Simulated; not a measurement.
# H on a two-dimensional sheet of Ta₂N of the M2X type: a line through an energy map

One line of a two-coordinate grid on H on a two-dimensional sheet of Ta₂N of the M2X type (3 atoms of substrate and one adsorbate in a 1 × 1 cell): height of H4 above the plane of Ta1 is varied, at position of H4 along the long diagonal of the hexagonal surface cell, from above Ta1 = 2.36 Å.

Computed with an electronic-structure code (DFT PBE+D3(BJ), scalar-relativistic, plane waves, PAW, unless a step's input says otherwise).

28 further runs of the same task are left out: 1 that didn't finish, 27 set aside as unsound or not needed.

## (1) The starting structure

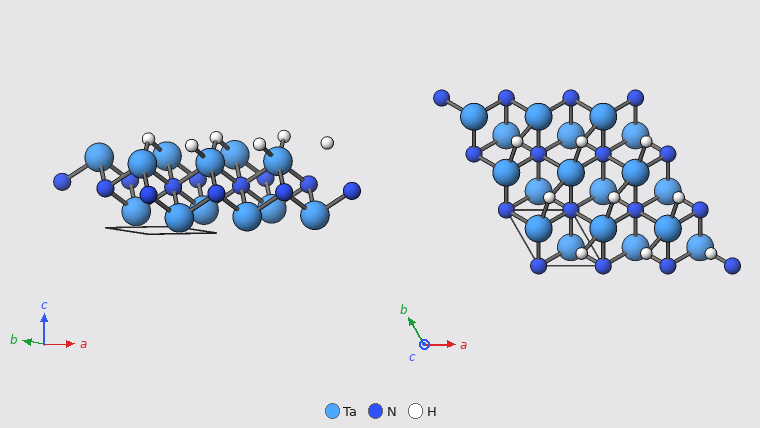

Start, viewed from the side (left, normal up) and from above (right); tantalum blue, nitrogen blue, hydrogen white; 3×3 surface cells (two deep in side views), with atoms on the cell's edges repeated; the outline under the slab is one cell, and the vacuum is left out.

As a file:

```xyz
4
Lattice="3.0709 0.0000 0.0000 -1.5354 2.6594 0.0000 0.0000 0.0000 19.3570" Properties=species:S:1:pos:R:3 pbc="T T T"
Ta    0.0000    1.7730    6.3570
Ta    1.5354    0.8865    4.0000
N     0.0000    0.0000    5.1785
H     2.0472    0.5910    7.2870
```

This is the geometry of the first run shown, built on a cell relaxed beforehand with the same method.

## (2) The scan

Atoms count from 1 in the order of the input.

H is moved along a line over the surface and along the normal, above a rigid substrate.

First coordinate, position of H4 along the long diagonal of the hexagonal surface cell, from above Ta1: 9 values from 0.00 to 4.73 Å, periodic. Second coordinate, height of H4 above the plane of Ta1: 8 values from 0.51 to 3.77 Å.

Nothing else is relaxed. Points are written as (first, second).

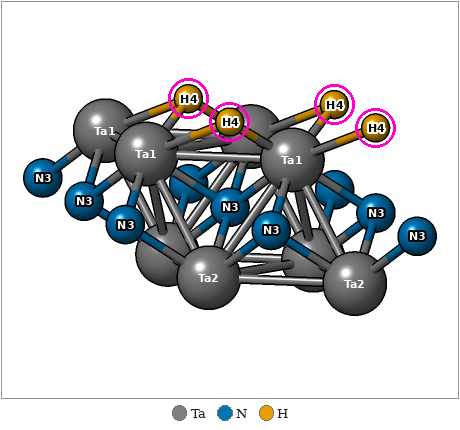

The geometry at (2.36 Å, 0.93 Å). Rings mark the moved atoms.

## (3) Grid point (2.36 Å, 0.93 Å)

The cell repeats along c, and a dipole correction in the vacuum removes the field between the copies.

input.yaml reads:

```yaml
crystal:
  lattice:
    - [3.0708588097, 0.0, 0.0]
    - [-1.5354294049, 2.6594417407, 0.0]
    - [0.0, 0.0, 19.3570194332]
  atoms:
    - { symbol: Ta, position: [0.3333333333, 0.6666666667, 0.328409002] }
    - { symbol: Ta, position: [0.6666666667, 0.3333333333, 0.206643384] }
    - { symbol: "N", position: [0.0, 0.0, 0.267526193] }
    - { symbol: H, position: [0.7777777778, 0.2222222222, 0.3764535888], spin: 1.0 }
basis:
  ecutwfc: 420
kpoints:
  mp_grid: { grid: [9, 9, 1] }
hamiltonian:
  xc: pbe
  pseudopotentials: { kind: paw, paw: { folder: soft_1 } }
  dispersion: d3bj
scf:
  occupations: { method: gaussian, width: 0.1 }
output:
  forces: true
  eigenvalues: true
  populations: true
magnetization:
  spin_polarized: true
efield:
  axis: 3
  dipole_correction: true
  ramp_width: 0.04
```

On the command line:

```console
$ dft run input.yaml --threads 1 --pin off --max-ram 3072MiB --backend cpu --events-out ev --progress --plain --runs-dir out
```

The program printed, shortened:

```text
Warning: RAYON_NUM_THREADS=1 ignored (pool sized by the plan → 1); use --threads N
[...]
Pseudopotentials: kind: paw
Pseudopotential: Ta, paw, valence charge 13, recommended cutoff 420 eV (normal), <dir>
Pseudopotential: N, paw, valence charge 5, recommended cutoff 420 eV (normal), <dir>
Pseudopotential: H, paw, valence charge 1, recommended cutoff 420 eV (normal), <dir>
Functional definition: PBE
[...]
Crystal: 4 atoms, lattice volume = 158.084 Å³
Basis set: ecut = 420 eV, 3053 PW (Γ), exchange–correlation on 48×48×270 points (8 copies of the dense FFT grid, shifted against one another)
Bands: 21, of which v1, the nominal top of the filled ones, is band 16 counted from 1 (15 counted from 0)
Symmetry: 2 space group operations
k-points: 25 of 81 (time reversal used)
[...]
Starting moments: Σ|m| = 1 μB on 1 of 4 sites
[...]
SCF iter   1: F=—  HF=-20268.927135 eV  |F-HF|=—  |Δ(HF+E_count)|=         —  Δρ=3.83e-2 (↑3.28e-2 ↓3.83e-2)  dr2=1.25e1  dr2_m=2.33e-1  M=0.176 μB ∫|m|=0.244 μB  β_m=0.30  ethr=3.10e-3  p=-0.000 e·Å  D=-8.10e-7 V/Å  ΔV_dip=0.00 eV  dr2_dipole=5.87e-2  V_vac-E_F(+/−)=6.49/6.49 eV  [...]
spin=Collinear: LDOS preconditioning applied to the charge; magnetization (m = ρ↑ − ρ↓) channel mixes plain (no charge-response kernel on spin).
[...]
spin-set hold released at iteration 7 (site moments contracting): the magnetisation degrees of freedom join the quasi-Newton model from the next iteration; the mixer history was flushed
[...]
density mixer auto → msr1: a metal under ldos (density of states about μ 1.30 of a free-electron gas's, 12 screened modes)
[...]
WARN: the starting moments were not kept: the SCF closed with an absolute magnetisation of 7.8e-6 μB, where they sum to 1 μB in size (1 site). That is at most 0.1 of that sum. Measured as dr2_m measures the in/out step, that magnetisation stands 5.3e-12 eV from none, at or under the [...]
SCF converged after 15 iterations
Magnetization: -0.0000 μB (16.0000 up, 16.0000 down)
Absolute magnetization: 0.0000 μB (∫|ρ↑−ρ↓|, with the PAW one-centre terms)
Spin contamination: 0.0000 ħ² per cell (⟨S²⟩ above its minimum at these occupations)
Per-site moments (μB) at R_I (Å): [(5.657413897436958e-7, 0.7504507511795824), (-8.915255253395877e-7, 0.8781771809198907), (-4.850861687580107e-8, 0.8781771809198906), (2.2879946155533685e-8, 0.7504507511795824)]
Free energy (F): -20267.155146 eV
[...]
E sigma→0 (E₀):  -20267.152293 eV
Entropy (-TS):   -0.005705 eV (-1.426 meV/atom)
Fermi energy:    1.866289 eV
Dipole field:    D = 0.038793 V/Å  (p = 0.033891 e·Å, saw-weighted, corrected)
Work function:   Φ+ = 4.1718 eV   Φ− = 4.9228 eV
Levels:          The Fermi level and band energies are counted from a zero that moves with the ramp; work functions are not
[...]
--- Forces (eV/Å), atoms counted from 1 ---
  atom   1  Ta     0.14390804    -0.08308534    -0.69778414
  atom   2  Ta    -0.01891184     0.01091875    -0.79494109
  atom   3  N      0.31919488    -0.18428725    -0.00805669
  atom   4  H     -0.44419194     0.25645433     1.50078999
[...]
--- Band table (eV; the first three rows and the last of 50) ---
[... band rows left out ...]
[...]
--- Löwdin populations: 4 sites ---
  site symbol       q [e]    m [muB]
     0     Ta     12.4738     0.0000
     1     Ta     12.5535    -0.0000
     2      N      5.5583    -0.0000
     3      H      1.1819    -0.0000
  spilling = 0.007266 (of n_electrons = 32.000000)
```

Run time: 26 s. Hardware: 1 thread of Arm Neoverse V2, shared host; peak memory 0.43 GiB.

This gives work function 4.17 eV (top face), 4.92 eV (bottom face); dipole along +c 0.034 e·Å per cell.

## (4) Point (2.36 Å, 1.34 Å)

input.yaml, as its differences from that of step 3:

```diff
@@ -9,3 +9,3 @@
     - { symbol: "N", position: [0.0, 0.0, 0.267526193] }
-    - { symbol: H, position: [0.7777777778, 0.2222222222, 0.3764535888], spin: 1.0 }
+    - { symbol: H, position: [0.7777777778, 0.2222222222, 0.3976345356], spin: 1.0 }
 basis:
```

On the command line:

```console
$ dft run input.yaml --threads 1 --pin off --max-ram 3072MiB --backend cpu --events-out ev --progress --plain --runs-dir out
```

The program printed, shortened:

```text
[...]
WARN: the starting moments were not kept: the SCF closed with an absolute magnetisation of 6.0e-6 μB, where they sum to 1 μB in size (1 site). That is at most 0.1 of that sum. Measured as dr2_m measures the in/out step, that magnetisation stands 2.9e-12 eV from none, at or under the [...]
SCF converged after 17 iterations
Magnetization: -0.0000 μB (16.0000 up, 16.0000 down)
Absolute magnetization: 0.0000 μB (∫|ρ↑−ρ↓|, with the PAW one-centre terms)
Spin contamination: 0.0000 ħ² per cell (⟨S²⟩ above its minimum at these occupations)
Per-site moments (μB) at R_I (Å): [(-8.785530860754185e-7, 0.8494355486627235), (8.017435851553989e-7, 0.8781771809198907), (-8.041434022148232e-8, 0.8781771809198906), (-1.6549615961140973e-7, 0.8494355486627235)]
Free energy (F): -20267.312745 eV
[...]
E sigma→0 (E₀):  -20267.311250 eV
Entropy (-TS):   -0.002991 eV (-0.748 meV/atom)
Fermi energy:    1.790883 eV
Dipole field:    D = 0.019172 V/Å  (p = 0.016749 e·Å, saw-weighted, corrected)
Work function:   Φ+ = 4.4884 eV   Φ− = 4.8596 eV
Levels:          The Fermi level and band energies are counted from a zero that moves with the ramp; work functions are not
[...]
--- Forces (eV/Å), atoms counted from 1 ---
  atom   1  Ta    -0.15610592     0.09012779     1.02939170
  atom   2  Ta    -0.05866677     0.03387128    -0.62859822
  atom   3  N      0.13811236    -0.07973921     0.25599139
  atom   4  H      0.07666022    -0.04425980    -0.65678796
[...]
--- Band table (eV; the first three rows and the last of 50) ---
  k-point 0 ↑: bands = ["-66.9825", "-66.8426", "-33.9927", "-33.2898", "-33.2522", "-33.2028", "-33.0061", "-32.9874", "-15.9105", "-7.4151", "-5.0247", "-4.9845", "-3.8167", "-0.3346", "0.7711", "0.9225", "0.9731", "2.8750", "2.9438", "3.0132", "3.9004"]
[...]
--- Löwdin populations: 4 sites ---
  site symbol       q [e]    m [muB]
     0     Ta     12.4596    -0.0000
     1     Ta     12.5593     0.0000
     2      N      5.5612    -0.0000
     3      H      1.1833    -0.0000
  spilling = 0.007395 (of n_electrons = 32.000000)
```

Wall time 28 s (1 thread of Arm Neoverse V2, shared host); peak memory 0.43 GiB.

From the log: work function 4.49 eV (top face), 4.86 eV (bottom face); dipole along +c 0.017 e·Å per cell.

## (5) The run at (2.36 Å, 1.76 Å)

input.yaml, as its differences from that of step 4:

```diff
@@ -9,3 +9,3 @@
     - { symbol: "N", position: [0.0, 0.0, 0.267526193] }
-    - { symbol: H, position: [0.7777777778, 0.2222222222, 0.3976345356], spin: 1.0 }
+    - { symbol: H, position: [0.7777777778, 0.2222222222, 0.4193320909], spin: 1.0 }
 basis:
```

On the command line:

```console
$ dft run input.yaml --threads 1 --pin off --max-ram 3072MiB --backend cpu --events-out ev --progress --plain --runs-dir out
```

The program printed, shortened:

```text
[...]
WARN: the starting moments were not kept: the SCF closed with an absolute magnetisation of 7.7e-6 μB, where they sum to 1 μB in size (1 site). That is at most 0.1 of that sum. Measured as dr2_m measures the in/out step, that magnetisation stands 4.3e-12 eV from none, at or under the [...]
SCF converged after 18 iterations
Magnetization: -0.0000 μB (16.0000 up, 16.0000 down)
Absolute magnetization: 0.0000 μB (∫|ρ↑−ρ↓|, with the PAW one-centre terms)
Spin contamination: 0.0000 ħ² per cell (⟨S²⟩ above its minimum at these occupations)
Per-site moments (μB) at R_I (Å): [(-6.568932181942494e-7, 0.8781771809198906), (6.730964231835835e-7, 0.8781771809198907), (-7.396223362207734e-8, 0.8781771809198906), (-7.562240792124471e-7, 0.9711252177091211)]
Free energy (F): -20266.749154 eV
[...]
E sigma→0 (E₀):  -20266.747419 eV
Entropy (-TS):   -0.003470 eV (-0.868 meV/atom)
Fermi energy:    1.580983 eV
Dipole field:    D = -0.010958 V/Å  (p = -0.009573 e·Å, saw-weighted, corrected)
Work function:   Φ+ = 5.0481 eV   Φ− = 4.8358 eV
Levels:          The Fermi level and band energies are counted from a zero that moves with the ramp; work functions are not
[...]
--- Forces (eV/Å), atoms counted from 1 ---
  atom   1  Ta    -0.23347541     0.13479709     1.95820251
  atom   2  Ta    -0.03351813     0.01935170    -0.50059365
  atom   3  N      0.04447011    -0.02567483     0.33631780
  atom   4  H      0.22252358    -0.12847405    -1.79392382
[...]
--- Band table (eV; the first three rows and the last of 50) ---
  k-point 0 ↑: bands = ["-67.2317", "-67.0595", "-34.2180", "-33.5131", "-33.4762", "-33.4293", "-33.2202", "-33.2032", "-16.1270", "-7.4611", "-5.2084", "-5.2027", "-3.4186", "-0.6740", "0.5735", "0.7655", "0.7842", "2.7159", "2.8210", "2.8575", "3.7272"]
[...]
--- Löwdin populations: 4 sites ---
  site symbol       q [e]    m [muB]
     0     Ta     12.4635    -0.0000
     1     Ta     12.5650     0.0000
     2      N      5.5641    -0.0000
     3      H      1.1644    -0.0000
  spilling = 0.007592 (of n_electrons = 32.000000)
```

Wall time 28 s (1 thread of Arm Neoverse V2, shared host); peak memory 0.44 GiB.

From the log: work function 5.05 eV (top face), 4.84 eV (bottom face); dipole along +c -0.010 e·Å per cell.

## (6) The run at (2.36 Å, 2.17 Å)

input.yaml, as its differences from that of step 5:

```diff
@@ -9,3 +9,3 @@
     - { symbol: "N", position: [0.0, 0.0, 0.267526193] }
-    - { symbol: H, position: [0.7777777778, 0.2222222222, 0.4193320909], spin: 1.0 }
+    - { symbol: H, position: [0.7777777778, 0.2222222222, 0.4405130378], spin: 1.0 }
 basis:
```

On the command line:

```console
$ dft run input.yaml --threads 1 --pin off --max-ram 3072MiB --backend cpu --events-out ev --progress --plain --runs-dir out
```

The program printed, shortened:

```text
[...]
WARN: the starting moments were not kept: the SCF closed with an absolute magnetisation of 8.6e-6 μB, where they sum to 1 μB in size (1 site). That is at most 0.1 of that sum. Measured as dr2_m measures the in/out step, that magnetisation stands 6.0e-12 eV from none, at or under the [...]
SCF converged after 19 iterations
Magnetization: -0.0000 μB (16.0000 up, 16.0000 down)
Absolute magnetization: 0.0000 μB (∫|ρ↑−ρ↓|, with the PAW one-centre terms)
Spin contamination: 0.0000 ħ² per cell (⟨S²⟩ above its minimum at these occupations)
Per-site moments (μB) at R_I (Å): [(-1.403272758909132e-6, 0.8781771809198906), (8.577095300828686e-7, 0.8781771809198907), (-1.0903955723537424e-7, 0.8781771809198906), (-1.0528268410276981e-6, 1.103293684601725)]
Free energy (F): -20265.882002 eV
[...]
E sigma→0 (E₀):  -20265.878539 eV
Entropy (-TS):   -0.006927 eV (-1.732 meV/atom)
Fermi energy:    1.357439 eV
Dipole field:    D = -0.036779 V/Å  (p = -0.032132 e·Å, saw-weighted, corrected)
Work function:   Φ+ = 5.5543 eV   Φ− = 4.8422 eV
Levels:          The Fermi level and band energies are counted from a zero that moves with the ramp; work functions are not
[...]
--- Forces (eV/Å), atoms counted from 1 ---
  atom   1  Ta    -0.24135702     0.13934754     2.35506281
  atom   2  Ta    -0.01020364     0.00589107    -0.43447702
  atom   3  N      0.02494020    -0.01439923     0.31743710
  atom   4  H      0.22662160    -0.13084004    -2.23802705
[...]
--- Band table (eV; the first three rows and the last of 50) ---
  k-point 0 ↑: bands = ["-67.4181", "-67.2421", "-34.4083", "-33.7016", "-33.6439", "-33.5994", "-33.3996", "-33.3886", "-16.3092", "-7.5821", "-5.3857", "-5.3853", "-2.8405", "-0.9112", "0.3897", "0.6130", "0.6242", "2.5185", "2.6830", "2.7035", "3.0539"]
[...]
--- Löwdin populations: 4 sites ---
  site symbol       q [e]    m [muB]
     0     Ta     12.4804    -0.0000
     1     Ta     12.5696     0.0000
     2      N      5.5649    -0.0000
     3      H      1.1354    -0.0000
  spilling = 0.007804 (of n_electrons = 32.000000)
```

It took 27 s on 1 thread of Arm Neoverse V2, shared host; peak memory 0.43 GiB.

This gives work function 5.55 eV (top face), 4.84 eV (bottom face); dipole along +c -0.032 e·Å per cell.

## (7) The run at (2.36 Å, 3.07 Å)

input.yaml, as its differences from that of step 6:

```diff
@@ -9,3 +9,3 @@
     - { symbol: "N", position: [0.0, 0.0, 0.267526193] }
-    - { symbol: H, position: [0.7777777778, 0.2222222222, 0.4405130378], spin: 1.0 }
+    - { symbol: H, position: [0.7777777778, 0.2222222222, 0.4870077992], spin: 1.0 }
 basis:
```

On the command line:

```console
$ dft run input.yaml --threads 1 --pin off --max-ram 3072MiB --backend cpu --events-out ev --progress --plain --runs-dir out
```

The program printed, shortened:

```text
Warning: RAYON_NUM_THREADS=1 ignored (pool sized by the plan → 1); use --threads N
[...]
[... 5 set-up lines as earlier in the session ...]
[...]
Crystal: 4 atoms, lattice volume = 158.084 Å³
Basis set: ecut = 420 eV, 3053 PW (Γ), exchange–correlation on 48×48×270 points (8 copies of the dense FFT grid, shifted against one another)
Bands: 21, of which v1, the nominal top of the filled ones, is band 16 counted from 1 (15 counted from 0)
[... 1 set-up line as earlier in the session ...]
k-points: 25 of 81 (time reversal used)
[...]
Starting moments: Σ|m| = 1 μB on 1 of 4 sites
[...]
Free energy (F): -20264.507074 eV
[...]
E sigma→0 (E₀):  -20264.503970 eV
Entropy (-TS):   -0.006208 eV (-1.552 meV/atom)
Fermi energy:    1.315557 eV
Dipole field:    D = -0.042415 V/Å  (p = -0.037055 e·Å, saw-weighted, corrected)
Work function:   Φ+ = 5.6541 eV   Φ− = 4.8331 eV
Levels:          The Fermi level and band energies are counted from a zero that moves with the ramp; work functions are not
[...]
--- Forces (eV/Å), atoms counted from 1 ---
  atom   1  Ta    -0.00543484     0.00313780     0.50042939
  atom   2  Ta    -0.00472545     0.00272824    -0.02563065
  atom   3  N     -0.00838508     0.00484113     0.03913781
  atom   4  H      0.01854536    -0.01070717    -0.51393675
[...]
--- Band table (eV; the first three rows and the last of 50) ---
[... band rows left out ...]
[...]
--- Löwdin populations: 4 sites ---
  site symbol       q [e]    m [muB]
     0     Ta     12.5437    -0.0427
     1     Ta     12.5786     0.0632
     2      N      5.5622     0.0022
     3      H      1.0509     0.8222
  spilling = 0.008270 (of n_electrons = 32.000000)
```

It took 26 s on 1 thread of Arm Neoverse V2, shared host; peak memory 0.44 GiB.

From the log: work function 5.65 eV (top face), 4.83 eV (bottom face); dipole along +c -0.037 e·Å per cell.

## (8) The run at (2.36 Å, 3.77 Å)

input.yaml, as its differences from that of step 7:

```diff
@@ -9,3 +9,3 @@
     - { symbol: "N", position: [0.0, 0.0, 0.267526193] }
-    - { symbol: H, position: [0.7777777778, 0.2222222222, 0.4870077992], spin: 1.0 }
+    - { symbol: H, position: [0.7777777778, 0.2222222222, 0.5231703914], spin: 1.0 }
 basis:
```

On the command line:

```console
$ dft run input.yaml --threads 1 --pin off --max-ram 3072MiB --backend cpu --events-out ev --progress --plain --runs-dir out
```

The program printed, shortened:

```text
Warning: RAYON_NUM_THREADS=1 ignored (pool sized by the plan → 1); use --threads N
[...]
[... 5 set-up lines as earlier in the session ...]
[...]
Crystal: 4 atoms, lattice volume = 158.084 Å³
Basis set: ecut = 420 eV, 3053 PW (Γ), exchange–correlation on 48×48×270 points (8 copies of the dense FFT grid, shifted against one another)
Bands: 21, of which v1, the nominal top of the filled ones, is band 16 counted from 1 (15 counted from 0)
[... 1 set-up line as earlier in the session ...]
k-points: 25 of 81 (time reversal used)
[...]
Starting moments: Σ|m| = 1 μB on 1 of 4 sites
[...]
Free energy (F): -20264.333593 eV
[...]
E sigma→0 (E₀):  -20264.331817 eV
Entropy (-TS):   -0.003551 eV (-0.888 meV/atom)
Fermi energy:    1.594075 eV
Dipole field:    D = -0.012270 V/Å  (p = -0.010720 e·Å, saw-weighted, corrected)
Work function:   Φ+ = 5.0321 eV   Φ− = 4.7947 eV
Levels:          The Fermi level and band energies are counted from a zero that moves with the ramp; work functions are not
[...]
--- Forces (eV/Å), atoms counted from 1 ---
  atom   1  Ta    -0.00089032     0.00051403     0.06900358
  atom   2  Ta     0.00027999    -0.00016165     0.02331578
  atom   3  N     -0.00162889     0.00094044     0.01384202
  atom   4  H      0.00223853    -0.00129241    -0.10615221
[...]
--- Band table (eV; the first three rows and the last of 50) ---
[... band rows left out ...]
[...]
--- Löwdin populations: 4 sites ---
  site symbol       q [e]    m [muB]
     0     Ta     12.5715    -0.0261
     1     Ta     12.5786    -0.0023
     2      N      5.5704    -0.0028
     3      H      1.0087     0.9729
  spilling = 0.008466 (of n_electrons = 32.000000)
```

Run time: 24 s. Hardware: 1 thread of Arm Neoverse V2, shared host; peak memory 0.43 GiB.

Read from this run: work function 5.03 eV (top face), 4.79 eV (bottom face); dipole along +c -0.011 e·Å per cell.

## (9) The line in numbers

| height of H4 above the plane of Ta1 (Å) | step | energy (eV) | slope (eV per Å) | magnetic moment (μB per cell) | work function of the top face (eV) | dipole moment (e·Å) |
| --- | --- | --- | --- | --- | --- | --- |
| 0.93 | 3 | 0.16 | −1.50 | 0.00 | 4.17 | 0.034 |
| 1.34 | 4 | 0.00 | 0.66 | 0.00 | 4.49 | 0.017 |
| 1.76 | 5 | 0.56 | 1.79 | 0.00 | 5.05 | −0.010 |
| 2.17 | 6 | 1.43 | 2.24 | 0.00 | 5.55 | −0.032 |
| 2.57 | – | 2.27 | 1.78 | 0.25 | 5.82 | −0.045 |
| 3.07 | 7 | 2.81 | 0.51 | 0.84 | 5.65 | −0.037 |
| 3.77 | 8 | 2.98 | 0.11 | 0.94 | 5.03 | −0.011 |

Energies count from the lowest point of the line. Rows without a step come from runs not printed here or follow by symmetry. Slopes come from the forces (and the stress, where the cell changes), not from differences of energies.

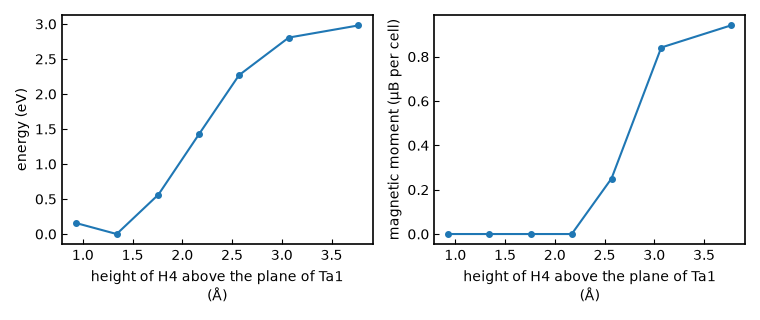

Energy and magnetic moment along the line.

**Reading.** The lowest point of the line is at 1.34 Å. The highest point computed, at 3.77 Å, lies 2.98 eV above the lowest. This is one cut through a surface in two coordinates; the map's lowest point lies off it. The host is rigid and the atom is kept to this plane, so wells and barriers of the map are not those of diffusion. The runs treat Ta without spin-orbit coupling.
